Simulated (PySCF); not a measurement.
# [Re(Cp)(CO)2]2+: structure and properties

What shape and bonds does [Re(Cp)(CO)2]2+ have? It is relaxed from a template within its point group. It is a constructed species; whether it can be made isn't addressed.

Computed with PySCF 2.14.0. Level: r2SCAN, Re def2-SVP with ECP60, C def2-SVP, H def2-SVP, O def2-SVP; scalar-relativistic core potentials, no spin–orbit coupling.

2 further runs of the same task are left out: 2 for a known fault of the program. Runs told in other sessions of the task aren't counted.

### Step 1. The starting structure

15 atoms, charge 2, spin multiplicity 1.

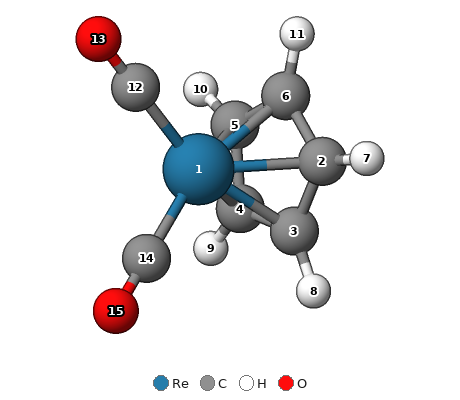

Start geometry, drawn with rhenium blue, carbon grey, hydrogen white, oxygen red; atoms are numbered from 1 in the order of the file.

Geometry (Å):

```xyz
15
charge 2, multiplicity 1
Re    0.0000    0.0000    0.0000
C     0.0000    1.2100    1.7408
C    -1.1508    0.3739    1.7408
C    -0.7112   -0.9789    1.7408
C     0.7112   -0.9789    1.7408
C     1.1508    0.3739    1.7408
H     0.0000    2.3000    1.7908
H    -2.1874    0.7107    1.7908
H    -1.3519   -1.8607    1.7908
H     1.3519   -1.8607    1.7908
H     2.1874    0.7107    1.7908
C     1.4544    0.0000   -1.2995
O     2.3120    0.0000   -2.0657
C    -1.4544    0.0000   -1.2995
O    -2.3120    0.0000   -2.0657
```

Formal oxidation states: Re +3. Ligands: Cp is cyclopentadienyl.

### Step 2. SCF at the start, singlet

Input file run.py (the lines that set the calculation):

```python
mol = gto.M(atom='''
Re     0.00000     0.00000     0.00000
C      0.00000     1.21000     1.74080
C     -1.15080     0.37390     1.74080
C     -0.71120    -0.97890     1.74080
C      0.71120    -0.97890     1.74080
C      1.15080     0.37390     1.74080
H      0.00000     2.30000     1.79080
H     -2.18740     0.71070     1.79080
H     -1.35190    -1.86070     1.79080
H      1.35190    -1.86070     1.79080
H      2.18740     0.71070     1.79080
C      1.45440     0.00000    -1.29950
O      2.31200     0.00000    -2.06570
C     -1.45440     0.00000    -1.29950
O     -2.31200     0.00000    -2.06570''',
    basis={'Re': 'def2-SVP', 'C': 'def2-SVP', 'H': 'def2-SVP', 'O': 'def2-SVP'},
    ecp={'Re': 'def2-SVP'},
    charge=2, spin=0)
mf = dft.RKS(mol, xc='R2SCAN')
mf.grids.atom_grid = (50, 194)
mf = mf.density_fit()  # fitting sets: Re def2-universal-JKFIT, C def2-universal-JKFIT, H def2-universal-JKFIT, O def2-universal-JKFIT
mf.conv_tol = 1e-08; mf.max_cycle = 55
mf.kernel(dm0)  # dm0: free metal ions and neutral atoms
```

Command:

```bash
> OMP_NUM_THREADS=4 python run.py
```

The program printed:

```text
init E= -494.718561011485
  HOMO = -0.754083240660267  LUMO = -0.716249543987551  gap/eV = 1.02951
cycle= 1 E= -496.924585358968  delta_E= -2.21  |g|= 1.15  |ddm|= 6.22
  HOMO = -0.554366792878074  LUMO = -0.532579344094483  gap/eV = 0.59287
cycle= 2 E= -494.928040525634  delta_E=    2  |g|= 3.09  |ddm|= 4.01
  HOMO = -0.514761498003095  LUMO = -0.489014448662996  gap/eV = 0.70061
cycle= 3 E= -496.79649357548  delta_E= -1.87  |g|= 1.27  |ddm|= 3.52
  HOMO = -0.625870977813198  LUMO = -0.606279897490193  gap/eV = 0.53310
cycle= 4 E= -497.187680831094  delta_E= -0.391  |g|= 0.362  |ddm|= 1.88
  HOMO = -0.631176483384414  LUMO = -0.595743958000817  gap/eV = 0.96417
cycle= 5 E= -497.200759999104  delta_E= -0.0131  |g|= 0.294  |ddm|= 1.15
  HOMO = -0.626245313351932  LUMO = -0.604933982376249  gap/eV = 0.57991
cycle= 6 E= -497.222748534457  delta_E= -0.022  |g|= 0.113  |ddm|= 0.515
  HOMO = -0.628631206363557  LUMO = -0.607162330535257  gap/eV = 0.58420
cycle= 7 E= -497.225729175317  delta_E= -0.00298  |g|= 0.0274  |ddm|= 0.137
  HOMO = -0.628477623380118  LUMO = -0.606963848516454  gap/eV = 0.58542
cycle= 8 E= -497.225847709639  delta_E= -0.000119  |g|= 0.012  |ddm|= 0.0304
  HOMO = -0.628570302918906  LUMO = -0.607070896652921  gap/eV = 0.58503
cycle= 9 E= -497.225882734422  delta_E= -3.5e-05  |g|= 0.0019  |ddm|= 0.0194
  HOMO = -0.628580815582108  LUMO = -0.607026266598613  gap/eV = 0.58653
cycle= 10 E= -497.225883788172  delta_E= -1.05e-06  |g|= 0.000542  |ddm|= 0.00781
  HOMO = -0.628599206704026  LUMO = -0.607049820260109  gap/eV = 0.58639
cycle= 11 E= -497.225883867073  delta_E= -7.89e-08  |g|= 0.000279  |ddm|= 0.00201
  HOMO = -0.628599233555955  LUMO = -0.607049185318751  gap/eV = 0.58641
cycle= 12 E= -497.225883885464  delta_E= -1.84e-08  |g|= 8.04e-05  |ddm|= 0.000459
  HOMO = -0.628600860064265  LUMO = -0.607049176558732  gap/eV = 0.58645
cycle= 13 E= -497.225883887376  delta_E= -1.91e-09  |g|= 1.18e-05  |ddm|= 0.000255
  HOMO = -0.628600287595052  LUMO = -0.607050548421217  gap/eV = 0.58640
Extra cycle  E= -497.22588388703  delta_E= 3.46e-10  |g|= 3.48e-05  |ddm|= 0.000132
converged SCF energy = -497.22588388703
```

It took 83 s on 4 threads of Arm Neoverse V2, shared host; peak memory 2.2 GiB.

Further starts and a stability analysis followed, whose logs aren't kept: the log above is the first start alone (where DIIS fails, smearing and a level shift add cycles). The lowest solution stands, and the values below are its own:

| start | energy (Eh) | cycles |
| --- | --- | --- |
| ions | -497.225884 | 13 |
| smeared | -497.225884 | 9 |

Result: E = -497.225884 Eh, HOMO -17.11 eV, LUMO -16.52 eV, Mulliken charge on Re1 +0.45 e. The gap is small, and the closed shell wasn't tested for a lower spin-broken solution.

### Step 3. SCF at the start, triplet

Changes to run.py (the lines that set the calculation) since step 2:

```diff
@@ -18,4 +18,4 @@
     ecp={'Re': 'def2-SVP'},
-    charge=2, spin=0)
-mf = dft.RKS(mol, xc='R2SCAN')
+    charge=2, spin=2)
+mf = dft.UKS(mol, xc='R2SCAN')
 mf.grids.atom_grid = (50, 194)
```

Command:

```bash
> OMP_NUM_THREADS=4 python run.py
```

The program printed:

```text
init E= -501.229349118655
  HOMO = -0.813636301968  LUMO = -0.809734716609  gap/eV = 0.10617
cycle= 1 E= -491.821490133515  delta_E= 9.41  |g|= 3.27  |ddm|= 6.34
  HOMO = -0.233466775226  LUMO = -0.229292030872  gap/eV = 0.11360
cycle= 2 E= -475.848941012571  delta_E=   16  |g|= 6.56  |ddm|= 10.8
cycle= 3 E= -492.996396106479  delta_E= -17.1  |g|= 2.61  |ddm|= 9.33
  HOMO = -0.561449490047  LUMO = -0.554924451145  gap/eV = 0.17756
cycle= 4 E= -492.154610051823  delta_E= 0.842  |g|= 2.85  |ddm|= 4.01
cycle= 5 E= -497.115053111987  delta_E= -4.96  |g|= 0.472  |ddm|= 3.07
  HOMO = -0.648064095067  LUMO = -0.643803463967  gap/eV = 0.11594
cycle= 6 E= -497.139021893508  delta_E= -0.024  |g|= 0.454  |ddm|= 0.855
  HOMO = -0.612988342966  LUMO = -0.605747324835  gap/eV = 0.19704
cycle= 7 E= -497.215515162503  delta_E= -0.0765  |g|= 0.207  |ddm|= 0.503
  HOMO = -0.619504630833  LUMO = -0.606877171317  gap/eV = 0.34361
cycle= 8 E= -497.233263364017  delta_E= -0.0177  |g|= 0.0372  |ddm|= 0.195
  HOMO = -0.617915156645  LUMO = -0.604853488443  gap/eV = 0.35543
cycle= 9 E= -497.233747714094  delta_E= -0.000484  |g|= 0.0261  |ddm|= 0.061
  HOMO = -0.617006540198  LUMO = -0.603957519747  gap/eV = 0.35508
cycle= 10 E= -497.234067557024  delta_E= -0.00032  |g|= 0.00996  |ddm|= 0.0445
  HOMO = -0.615969625128  LUMO = -0.602985150483  gap/eV = 0.35333
cycle= 11 E= -497.234119022127  delta_E= -5.15e-05  |g|= 0.00481  |ddm|= 0.0174
  HOMO = -0.615646709858  LUMO = -0.602758777922  gap/eV = 0.35070
cycle= 12 E= -497.234133606707  delta_E= -1.46e-05  |g|= 0.00177  |ddm|= 0.00854
  HOMO = -0.615700815675  LUMO = -0.602861307548  gap/eV = 0.34938
cycle= 13 E= -497.234136330628  delta_E= -2.72e-06  |g|= 0.000608  |ddm|= 0.00331
  HOMO = -0.615647379457  LUMO = -0.602774374209  gap/eV = 0.35029
cycle= 14 E= -497.234136823438  delta_E= -4.93e-07  |g|= 0.000423  |ddm|= 0.00176
  HOMO = -0.615615686922  LUMO = -0.602754433005  gap/eV = 0.34997
cycle= 15 E= -497.234137030053  delta_E= -2.07e-07  |g|= 7.56e-05  |ddm|= 0.00122
  HOMO = -0.615618749816  LUMO = -0.602755130919  gap/eV = 0.35004
cycle= 16 E= -497.234137037065  delta_E= -7.01e-09  |g|= 3.53e-05  |ddm|= 0.000214
  HOMO = -0.615626343618  LUMO = -0.602758863495  gap/eV = 0.35014
Extra cycle  E= -497.234137032919  delta_E= 4.15e-09  |g|= 0.000112  |ddm|= 0.000123
converged SCF energy = -497.234137032919  <S^2> = 2.0216137  2S+1 = 3.0143747
```

Wall time 2.8 min (4 threads of Arm Neoverse V2, shared host); peak memory 2.7 GiB.

Further starts and a stability analysis followed, whose logs aren't kept: the log above is the first start alone (where DIIS fails, smearing and a level shift add cycles). The lowest solution stands, and the values below are its own:

| start | energy (Eh) | cycles |
| --- | --- | --- |
| ions | -497.234137 | 16 |
| smeared | -497.240744 | 10 |

Read off: E = -497.240744 Eh, HOMO -16.93 eV, LUMO -16.18 eV (over both spins), ⟨S²⟩ = 2.019, Mulliken charge on Re1 +0.49 e. 

### Step 4. Relaxation, triplet

Steps are kept in the start's point group, Cs.

Input file run.py (the lines that set the calculation):

```python
mol = gto.M(atom='''
Re     0.00000     0.00000    -0.05261
C      0.00000     1.21000     1.68819
C     -1.15080     0.37390     1.68819
C     -0.71120    -0.97890     1.68819
C      0.71120    -0.97890     1.68819
C      1.15080     0.37390     1.68819
H      0.00000     2.30000     1.73819
H     -2.18740     0.71070     1.73819
H     -1.35190    -1.86070     1.73819
H      1.35190    -1.86070     1.73819
H      2.18740     0.71070     1.73819
C      1.45440     0.00000    -1.35211
O      2.31200     0.00000    -2.11831
C     -1.45440     0.00000    -1.35211
O     -2.31200     0.00000    -2.11831''',
    basis={'Re': 'def2-SVP', 'C': 'def2-SVP', 'H': 'def2-SVP', 'O': 'def2-SVP'},
    ecp={'Re': 'def2-SVP'},
    charge=2, spin=2)
mf = dft.UKS(mol, xc='R2SCAN')
mf.grids.atom_grid = (50, 194)
mf = mf.density_fit()  # fitting sets: Re def2-universal-JKFIT, C def2-universal-JKFIT, H def2-universal-JKFIT, O def2-universal-JKFIT
mf.conv_tol = 1e-08; mf.max_cycle = 55
mf.kernel(dm0)  # dm0: an SCF of this state at this start
# quasi-Newton relaxation in Cartesian coordinates to a largest gradient under 0.00045 Eh/bohr, steps kept in the point group
```

Command:

```bash
> OMP_NUM_THREADS=4 python run.py
```

The driver keeps no SCF log for this step, only its results.

Wall time 7.9 min (4 threads of Arm Neoverse V2, shared host).

Step by step:

| step | energy from step 1 (eV) | largest force component (eV/Å) |
| --- | --- | --- |
| 1 | 0.0000 | 3.6339 |
| 2 | -0.7934 | 2.7350 |
| 3 | -1.1549 | 1.3935 |
| 4 | -1.2273 | 0.5826 |
| 5 | -1.2470 | 0.3154 |
| 6 | -1.2536 | 0.2314 |
| 7 | -1.2563 | 0.0894 |
| 8 | -1.2561 | 0.1103 |
| 9 | -1.2561 | 0.1186 |
| 10 | -1.2561 | 0.1151 |
| 11 | -1.2562 | 0.0964 |
| 12 | -1.2563 | 0.0607 |
| 13 | -1.2564 | 0.0345 |
| 14 | -1.2570 | 0.0505 |
| 15 | -1.2596 | 0.1391 |
| 16 | -1.2632 | 0.2066 |
| 17 | -1.2674 | 0.2335 |
| 18 | -1.2697 | 0.1713 |
| 19 | -1.2701 | 0.0904 |
| 20 | -1.2699 | 0.0678 |
| 21 | -1.2698 | 0.0371 |
| 22 | -1.2698 | 0.0372 |
| 23 | -1.2697 | 0.0281 |
| 24 | -1.2696 | 0.0261 |
| 25 | -1.2695 | 0.0176 |
| 26 | -1.2695 | 0.0085 |

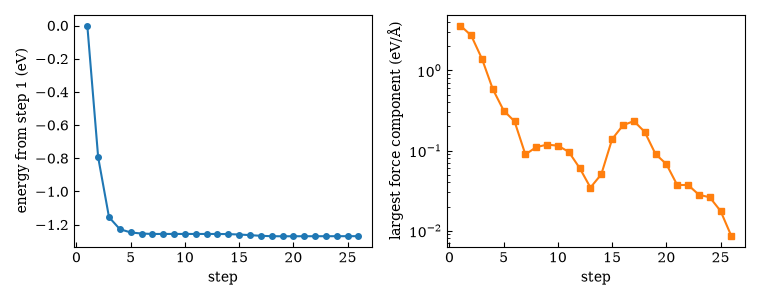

Energy and force, step by step.

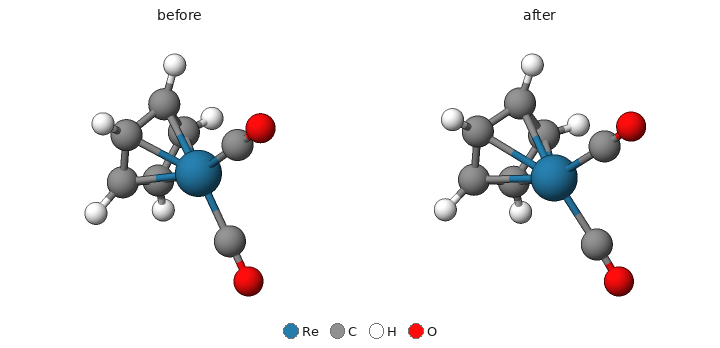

Before and after, at one scale.

Distances of close pairs at the start and the end, largest changes first:

| bond | before (Å) | after (Å) | change (Å) |
| --- | --- | --- | --- |
| Re1–C4 | 2.120 | 2.353 | +0.233 |
| Re1–C5 | 2.120 | 2.353 | +0.233 |
| Re1–C3 | 2.120 | 2.298 | +0.178 |
| Re1–C6 | 2.120 | 2.298 | +0.178 |
| Re1–C12 | 1.950 | 2.063 | +0.112 |
| Re1–C14 | 1.950 | 2.063 | +0.112 |
| Re1–C2 | 2.120 | 2.188 | +0.068 |
| C4–C5 | 1.422 | 1.454 | +0.031 |

It ends in Cs at E = -497.287396 Eh.

```
Re    0.0000   -0.2167   -0.1497
C     0.0000    1.1356    1.5710
C    -1.1821    0.3114    1.7490
C    -0.7269   -1.0114    1.9418
C     0.7269   -1.0114    1.9418
C     1.1821    0.3114    1.7490
H     0.0000    2.2187    1.3863
H    -2.2218    0.6534    1.7366
H    -1.3608   -1.8994    2.0517
H     1.3608   -1.8994    2.0517
H     2.2218    0.6534    1.7366
C     1.4806    0.0960   -1.5511
O     2.3372    0.2812   -2.2626
C    -1.4806    0.0960   -1.5511
O    -2.3372    0.2812   -2.2626
```

(Part 1 of 2 ends here.)
